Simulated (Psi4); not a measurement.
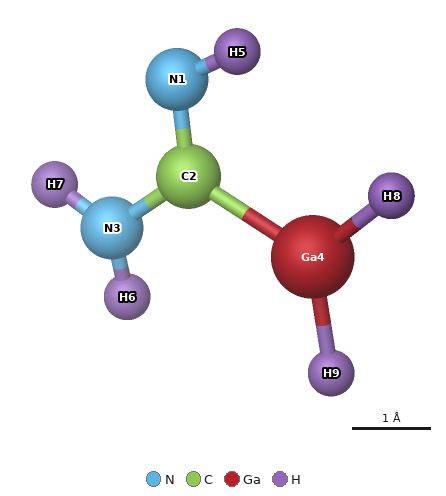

*The structure as given in the input (ball-and-stick view, seen at a tilt; atoms are numbered from 1 in the order of the input). Sticks mark near contacts.*

Bond lengths as drawn: C–Ga 1.99 Å, C–N 1.28 to 1.37 Å, Ga–H 1.57 Å and H–N 1.00 to 1.02 Å.

**Run report: CH5GaN2, energy and gradient calculation**

System: CH5GaN2, SMILES N=[C](N)[GaH2].
Method: PBE/def2-SVP, RKS (Psi4 1.11).

The geometry comes from this level: PBE0-D4/def2-TZVP.

## The input (job.py)
```python
import psi4

psi4.set_memory('1600 MB')
psi4.set_num_threads(1)
psi4.set_output_file('output.dat', False)

mol = psi4.geometry("""
N     -0.235900     0.505800    -1.598300
C      0.147300     0.250700    -0.403900
N      1.293000     0.827100     0.065600
Ga    -0.835500    -1.007100     0.790500
H     -1.068100    -0.023100    -1.839200
H      1.474700     0.850900     1.051500
H      1.707400     1.555900    -0.497300
H     -2.048700    -1.751300     0.133000
H     -0.434100    -1.209000     2.298100
units angstrom
symmetry c1
""")

psi4.set_options({
    'basis': 'def2-SVP',
    'scf_type': 'df',
    'damping_percentage': 30,
})

energy_value, wavefunction = psi4.gradient('pbe', return_wfn=True)
print('gradient / Eh bohr^-1')
print(energy_value.np.round(6))
print(f'energy = {wavefunction.energy():.10f} Eh')
for k, v in sorted(psi4.core.scalar_variables().items()):
    print(f'{k:45s} {v:18.10f}')
```

Command:
```bash
python job.py
```

## Log
```
Psi4 1.11 release

gradient() will perform analytic gradient computation.

   => Loading Basis Set <=

    Name: DEF2-SVP
    Role: ORBITAL
    Keyword: BASIS

         ---------------------------------------------------------
                                   SCF
                              RKS Reference
                        1 Threads,   1525 MiB Core
         ---------------------------------------------------------

  ==> Geometry <==

    Molecular point group: c1
    Full point group: C1

    Geometry (in Angstrom), charge = 0, multiplicity = 1:

       Center              X                  Y                   Z               Mass
    ------------   -----------------  -----------------  -----------------  -----------------
         N            0.127252106090     0.929794039325    -1.855658995319    14.003074004430
         C            0.510452106090     0.674694039325    -0.661258995319    12.000000000000
         N            1.656152106090     1.251094039325    -0.191758995319    14.003074004430
         GA          -0.472347893910    -0.583105960675     0.533141004681    68.925573500000
         H           -0.704947893910     0.400894039325    -2.096558995319     1.007825032230
         H            1.837852106090     1.274894039325     0.794141004681     1.007825032230
         H            2.070552106090     1.979894039325    -0.754658995319     1.007825032230
         H           -1.685547893910    -1.327305960675    -0.124358995319     1.007825032230
         H           -0.070947893910    -0.785005960675     2.040741004681     1.007825032230

  Running in c1 symmetry.

  Rotational constants: A =      0.34154  B =      0.09718  C =      0.07572 [cm^-1]
  Rotational constants: A =  10239.16345  B =   2913.25697  C =   2270.10702 [MHz]
  Nuclear repulsion =  237.389059361541115

  Charge       = 0
  Multiplicity = 1
  Electrons    = 56
  Nalpha       = 28
  Nbeta        = 28

  ==> Algorithm <==

  SCF Algorithm Type is DF.
  DIIS enabled.
  MOM disabled.
  Fractional occupation disabled.
  Guess Type is SAD.
  Energy threshold   = 1.00e-08
  Density threshold  = 1.00e-08
  Integral threshold = 1.00e-12

  ==> Primary Basis <==

  Basis Set: DEF2-SVP
    Blend: DEF2-SVP
    Number of shells: 45
    Number of basis functions: 99
    Number of Cartesian functions: 105
    Spherical Harmonics?: true
    Max angular momentum: 2

  ==> DFT Potential <==

   => LibXC <=

    Version 7.1.2

   => Composite Functional: PBE <=

    PBE GGA Exchange-Correlation Functional

    Deriv               =              1
    GGA                 =           TRUE
    Meta                =          FALSE

    Exchange Hybrid     =          FALSE
    MP2 Hybrid          =          FALSE

   => Exchange Functionals <=

    1.0000     XC_GGA_X_PBE

   => Correlation Functionals <=

    1.0000     XC_GGA_C_PBE

   => LibXC Density Thresholds  <==

    XC_GGA_C_PBE:  1.00E-12
    XC_GGA_X_PBE:  1.00E-15

   => Molecular Quadrature <=

    Radial Scheme          =       TREUTLER
    Pruning Scheme         =           NONE
    Nuclear Scheme         =       TREUTLER

    Blocking Scheme        =         OCTREE
    BS radius alpha        =              1
    Pruning alpha          =              1
    Radial Points          =             75
    Spherical Points       =            302
    Total Points           =         194789
    Total Blocks           =           1516
    Max Points             =            255
    Max Functions          =             97
    Weights Tolerance      =       1.00E-15

   => Loading Basis Set <=

    Name: (DEF2-SVP AUX)
    Role: JKFIT
    Keyword: DF_BASIS_SCF

  ==> Integral Setup <==

  DFHelper Memory: AOs need 0.047 GiB; user supplied 0.704 GiB.
  SCF_SUBTYPE=INCORE selected. In-core MEM_DF algorithm will be used.
  Using in-core AOs.

  ==> MemDFJK: Density-Fitted J/K Matrices <==

    J tasked:                   Yes
    K tasked:                    No
    wK tasked:                   No
    Memory [MiB]:               720
    Algorithm:                 Core
    Schwarz Cutoff:           1E-12
    Mask sparsity (%):       1.2040
    Fitting Condition:        1E-10

   => Auxiliary Basis Set <=

  Basis Set: (DEF2-SVP AUX)
    Blend: DEF2-UNIVERSAL-JKFIT
    Number of shells: 165
    Number of basis functions: 585
    Number of Cartesian functions: 746
    Spherical Harmonics?: true
    Max angular momentum: 5

  Cached 100.0% of DFT collocation blocks in 0.414 [GiB].

  Minimum eigenvalue in the overlap matrix is 3.4584736022E-03.
  Reciprocal condition number of the overlap matrix is 6.5676481137E-04.
    Using symmetric orthogonalization.

  ==> Pre-Iterations <==

  SCF Guess: Superposition of Atomic Densities via on-the-fly atomic UHF (no occupation information).

   -------------------------
    Irrep   Nso     Nmo
   -------------------------
     A         99      99
   -------------------------
    Total      99      99
   -------------------------

  ==> Iterations <==

                           Total Energy        Delta E     RMS |[F,P]|

   @DF-RKS iter SAD: -2071.29245450026337   -2.07129e+03   0.00000e+00
   @DF-RKS iter   1: -2072.44621239095477   -1.15376e+00   2.73076e-02 DIIS/ADIIS
   @DF-RKS iter   2: -2023.78411434519512    4.86621e+01   8.34681e-02 DIIS/ADIIS/DAMP=30%
   @DF-RKS iter   3: -2025.03924065412434   -1.25513e+00   2.38076e-02 DIIS/ADIIS/DAMP=30%
   @DF-RKS iter   4: -2053.37922151701378   -2.83400e+01   8.32846e-03 DIIS/ADIIS/DAMP=30%
   @DF-RKS iter   5: -2070.90848623146849   -1.75293e+01   7.31616e-03 DIIS/ADIIS/DAMP=30%
   @DF-RKS iter   6: -2072.53849047292942   -1.63000e+00   5.28503e-03 DIIS/ADIIS/DAMP=30%
   @DF-RKS iter   7: -2073.19348083149225   -6.54990e-01   2.13594e-03 DIIS/ADIIS/DAMP=30%
   @DF-RKS iter   8: -2073.95004185021344   -7.56561e-01   1.01002e-03 DIIS/ADIIS/DAMP=30%
   @DF-RKS iter   9: -2074.40344083824584   -4.53399e-01   4.98444e-04 DIIS/ADIIS/DAMP=30%
   @DF-RKS iter  10: -2074.49728297159072   -9.38421e-02   3.02409e-04 DIIS/ADIIS/DAMP=30%
   @DF-RKS iter  11: -2074.53161013564204   -3.43272e-02   1.89785e-04 DIIS/ADIIS/DAMP=30%
   @DF-RKS iter  12: -2074.58440083787673   -5.27907e-02   1.30230e-04 DIIS/ADIIS/DAMP=30%
   @DF-RKS iter  13: -2074.59717004193044   -1.27692e-02   8.43538e-05 DIIS/DAMP=30%
   @DF-RKS iter  14: -2074.60143116245717   -4.26112e-03   3.16169e-05 DIIS/DAMP=30%
   @DF-RKS iter  15: -2074.60656594511920   -5.13478e-03   1.09927e-05 DIIS/DAMP=30%
   @DF-RKS iter  16: -2074.60515960564544    1.40634e-03   9.63084e-06 DIIS/DAMP=30%
   @DF-RKS iter  17: -2074.60436571506580    7.93891e-04   3.14102e-06 DIIS/DAMP=30%
   @DF-RKS iter  18: -2074.60425398299958    1.11732e-04   1.05382e-06 DIIS/DAMP=30%
   @DF-RKS iter  19: -2074.60355307410555    7.00909e-04   6.14670e-07 DIIS/DAMP=30%
   @DF-RKS iter  20: -2074.60360110771171   -4.80336e-05   4.43628e-07 DIIS/DAMP=30%
   @DF-RKS iter  21: -2074.60333443439777    2.66673e-04   1.87750e-07 DIIS/DAMP=30%
   @DF-RKS iter  22: -2074.60335676297655   -2.23286e-05   1.18238e-07 DIIS/DAMP=30%
   @DF-RKS iter  23: -2074.60335670094310    6.20335e-08   6.42868e-08 DIIS/DAMP=30%
   @DF-RKS iter  24: -2074.60334135722724    1.53437e-05   2.80014e-08 DIIS/DAMP=30%
   @DF-RKS iter  25: -2074.60335451933497   -1.31621e-05   1.56972e-08 DIIS/DAMP=30%
   @DF-RKS iter  26: -2074.60335505448666   -5.35152e-07   1.73744e-08 DIIS/DAMP=30%
   @DF-RKS iter  27: -2074.60335763318426   -2.57870e-06   2.33320e-08 DIIS/DAMP=30%
   @DF-RKS iter  28: -2074.60335221168816    5.42150e-06   2.75522e-08 DIIS/DAMP=30%
   @DF-RKS iter  29: -2074.60336218836301   -9.97667e-06   3.82454e-09 DIIS/DAMP=30%
   @DF-RKS iter  30: -2074.60335913358722    3.05478e-06   3.60972e-09 DIIS/DAMP=30%
   @DF-RKS iter  31: -2074.60335833198042    8.01607e-07   3.70114e-09 DIIS/DAMP=30%
   @DF-RKS iter  32: -2074.60335878385467   -4.51874e-07   1.68573e-09 DIIS/DAMP=30%
   @DF-RKS iter  33: -2074.60335871732696    6.65277e-08   5.98868e-10 DIIS/DAMP=30%
   @DF-RKS iter  34: -2074.60335857098744    1.46340e-07   2.46020e-10 DIIS/DAMP=30%
   @DF-RKS iter  35: -2074.60335851346281    5.75246e-08   4.05843e-10 DIIS/DAMP=30%
   @DF-RKS iter  36: -2074.60335853569040   -2.22276e-08   2.66787e-10 DIIS/DAMP=30%
   @DF-RKS iter  37: -2074.60335853789820   -2.20780e-09   1.38197e-10 DIIS/DAMP=30%
  Energy and wave function converged.

  ==> Post-Iterations <==

   Electrons on quadrature grid:
      Ntotal   =   56.0000160126 ; deviation = 1.601e-05

    Orbital Energies [Eh]
    ---------------------

    Doubly Occupied:

       1A   -370.905949     2A    -45.326411     3A    -40.184386
       4A    -40.180010     5A    -40.179994     6A    -14.003480
       7A    -13.950630     8A     -9.941328     9A     -5.272496
      10A     -3.608322    11A     -3.595459    12A     -3.595227
      13A     -0.843550    14A     -0.756566    15A     -0.740418
      16A     -0.735190    17A     -0.734974    18A     -0.729744
      19A     -0.728517    20A     -0.529182    21A     -0.489024
      22A     -0.409621    23A     -0.395885    24A     -0.324786
      25A     -0.311971    26A     -0.272102    27A     -0.198517
      28A     -0.188781

    Virtual:

      29A     -0.098120    30A      0.012675    31A      0.017134
      32A      0.024596    33A      0.050233    34A      0.073513
      35A      0.098032    36A      0.118905    37A      0.152510
      38A      0.201342    39A      0.241474    40A      0.245470
      41A      0.305154    42A      0.329157    43A      0.350133
      44A      0.369768    45A      0.423124    46A      0.445087
      47A      0.497925    48A      0.508770    49A      0.542253
      50A      0.568261    51A      0.592705    52A      0.599119
      53A      0.645507    54A      0.714597    55A      0.717468
      56A      0.734664    57A      0.754986    58A      0.807494
      59A      0.817113    60A      0.834830    61A      0.923202
      62A      1.030398    63A      1.056419    64A      1.140349
      65A      1.312829    66A      1.335700    67A      1.354443
      68A      1.459629    69A      1.523702    70A      1.549057
      71A      1.594957    72A      1.603590    73A      1.628328
      74A      1.662011    75A      1.745874    76A      1.780699
      77A      1.804789    78A      1.846893    79A      1.883438
      80A      1.931093    81A      1.954677    82A      1.991669
      83A      2.007208    84A      2.062334    85A      2.153642
      86A      2.201466    87A      2.282558    88A      2.309464
      89A      2.413242    90A      2.423405    91A      2.535835
      92A      2.625933    93A      2.692316    94A      2.765341
      95A      2.943853    96A      3.025055    97A      3.161444
      98A      3.200978    99A      3.437745

    Final Occupation by Irrep:
              A
    DOCC [    28 ]
    NA   [    28 ]
    NB   [    28 ]

  @DF-RKS Final Energy: -2074.60335853789820

   => Energetics <=

    Nuclear Repulsion Energy =            237.3890593615411149
    One-Electron Energy =               -3358.5159680087281231
    Two-Electron Energy =                1142.1536312400164661
    DFT Exchange-Correlation Energy =     -95.6300811307276746
    Empirical Dispersion Energy =           0.0000000000000000
    VV10 Nonlocal Energy =                  0.0000000000000000
    Total Energy =                      -2074.6033585378982025

Computation Completed

Properties will be evaluated at   0.000000,   0.000000,   0.000000 [a0]

Properties computed using the SCF density matrix

 Multipole Moments:

 ------------------------------------------------------------------------------------
     Multipole            Electronic (a.u.)      Nuclear  (a.u.)        Total (a.u.)
 ------------------------------------------------------------------------------------

 L = 1.  Multiply by 2.5417464519 to convert [e a0] to [Debye]
 Dipole X            :         -4.2334460            4.4422131            0.2087671
 Dipole Y            :         -5.1914206            5.2562093            0.0647887
 Dipole Z            :          4.3610735           -3.6146752            0.7463983
 Magnitude           :                                                    0.7777479

 ------------------------------------------------------------------------------------

	total time  =         19 seconds =       0.32 minutes

         ------------------------------------------------------------
                                   SCF GRAD
         ------------------------------------------------------------

  ==> Geometry <==

    Molecular point group: c1
    Full point group: C1

    Geometry (in Angstrom), charge = 0, multiplicity = 1:

       Center              X                  Y                   Z               Mass
    ------------   -----------------  -----------------  -----------------  -----------------
         N            0.127252106090     0.929794039325    -1.855658995319    14.003074004430
         C            0.510452106090     0.674694039325    -0.661258995319    12.000000000000
         N            1.656152106090     1.251094039325    -0.191758995319    14.003074004430
         GA          -0.472347893910    -0.583105960675     0.533141004681    68.925573500000
         H           -0.704947893910     0.400894039325    -2.096558995319     1.007825032230
         H            1.837852106090     1.274894039325     0.794141004681     1.007825032230
         H            2.070552106090     1.979894039325    -0.754658995319     1.007825032230
         H           -1.685547893910    -1.327305960675    -0.124358995319     1.007825032230
         H           -0.070947893910    -0.785005960675     2.040741004681     1.007825032230

  Nuclear repulsion =  237.389059361541115

  ==> Basis Set <==

  Basis Set: DEF2-SVP
    Blend: DEF2-SVP
    Number of shells: 45
    Number of basis functions: 99
    Number of Cartesian functions: 105
    Spherical Harmonics?: true
    Max angular momentum: 2

  ==> DFJKGrad: Density-Fitted SCF Gradients <==

    Gradient:                    1
    J tasked:                  Yes
    K tasked:                   No
    wK tasked:                  No
    Integrals threads:           1
    Memory [MiB]:             1144
    Schwarz Cutoff:          1E-12
    Fitting Condition:       1E-10

   => Auxiliary Basis Set <=

  Basis Set: (DEF2-SVP AUX)
    Blend: DEF2-UNIVERSAL-JKFIT
    Number of shells: 165
    Number of basis functions: 585
    Number of Cartesian functions: 746
    Spherical Harmonics?: true
    Max angular momentum: 5

  ==> DFT Potential <==

   => LibXC <=

    Version 7.1.2

   => Composite Functional: PBE <=

    PBE GGA Exchange-Correlation Functional

    Deriv               =              1
    GGA                 =           TRUE
    Meta                =          FALSE

    Exchange Hybrid     =          FALSE
    MP2 Hybrid          =          FALSE

   => Exchange Functionals <=

    1.0000     XC_GGA_X_PBE

   => Correlation Functionals <=

    1.0000     XC_GGA_C_PBE

   => LibXC Density Thresholds  <==

    XC_GGA_C_PBE:  1.00E-12
    XC_GGA_X_PBE:  1.00E-15

   => Molecular Quadrature <=

    Radial Scheme          =       TREUTLER
    Pruning Scheme         =           NONE
    Nuclear Scheme         =       TREUTLER

    Blocking Scheme        =         OCTREE
    BS radius alpha        =              1
    Pruning alpha          =              1
    Radial Points          =             75
    Spherical Points       =            302
    Total Points           =         194789
    Total Blocks           =           1516
    Max Points             =            255
    Max Functions          =             97
    Weights Tolerance      =       1.00E-15

  -Total Gradient:
     Atom            X                  Y                   Z
    ------   -----------------  -----------------  -----------------
       1       -0.000720861625    -0.010035548288     0.019151961122
       2       -0.001060958383     0.005099491785    -0.012742432800
       3       -0.000707976079     0.005679223941    -0.001021225168
       4       -0.001541838426    -0.000477892855    -0.000155002266
       5        0.010029650559     0.006338611842     0.003506298064
       6       -0.003024612348    -0.000302778692    -0.013244978609
       7       -0.005700712690    -0.009218274714     0.007602380914
       8        0.003087982559     0.001853460795     0.001437579116
       9       -0.000348433803     0.001041601292    -0.004506485581

	total time  =          3 seconds =       0.05 minutes
```

## Standard output
```
gradient / Eh bohr^-1
[[-0.000721 -0.010036  0.019152]
 [-0.001061  0.005099 -0.012742]
 [-0.000708  0.005679 -0.001021]
 [-0.001542 -0.000478 -0.000155]
 [ 0.01003   0.006339  0.003506]
 [-0.003025 -0.000303 -0.013245]
 [-0.005701 -0.009218  0.007602]
 [ 0.003088  0.001853  0.001438]
 [-0.000348  0.001042 -0.004506]]
energy = -2074.6033585379 Eh
CURRENT ENERGY                                  -2074.6033585379
CURRENT REFERENCE ENERGY                        -2074.6033585379
DD SOLVATION ENERGY                                 0.0000000000
DFT FUNCTIONAL TOTAL ENERGY                     -2074.6033585379
DFT TOTAL ENERGY                                -2074.6033585379
DFT VV10 ENERGY                                     0.0000000000
DFT XC ENERGY                                     -95.6300811307
GRID ELECTRONS ALPHA                               28.0000080063
GRID ELECTRONS BETA                                28.0000080063
GRID ELECTRONS TOTAL                               56.0000160126
NUCLEAR REPULSION ENERGY                          237.3890593615
ONE-ELECTRON ENERGY                             -3358.5159680087
PCM POLARIZATION ENERGY                             0.0000000000
PE ENERGY                                           0.0000000000
SCF ITERATION ENERGY                            -2074.6033585379
SCF ITERATIONS                                     37.0000000000
SCF TOTAL ENERGY                                -2074.6033585379
TWO-ELECTRON ENERGY                              1142.1536312400
XC GRID RADIAL POINTS                              75.0000000000
XC GRID SPHERICAL POINTS                          302.0000000000
XC GRID TOTAL POINTS                           194789.0000000000
```

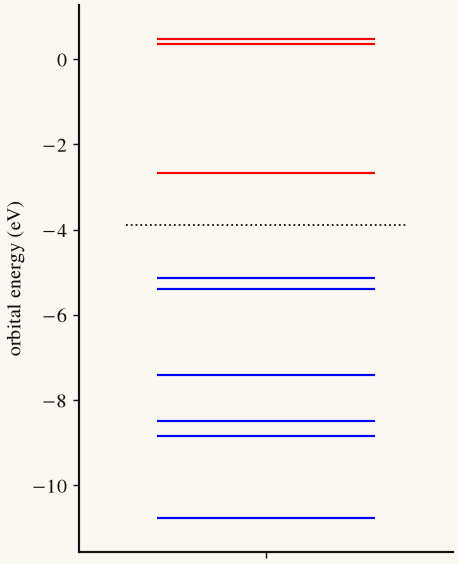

*Orbital energies near the frontier; the dotted line parts filled from empty levels, and levels within 0.02 eV of each other stand side by side.*

Highest filled −5.14 eV, lowest empty −2.67 eV, 2.47 eV apart.

## Results in brief

```csv
quantity,value
outcome,converged
total energy,−2074.603359 hartree
basis functions,99
largest force,1.112 eV/Å
HOMO,−5.14 eV
LUMO,−2.67 eV
dipole moment,1.98 D
hardware,"1 thread of Intel Xeon @ 3.00GHz (Skylake/Cascade Lake), 64 GiB of memory available, shared host"
wall time,23 s
peak memory,0.69 GiB
```
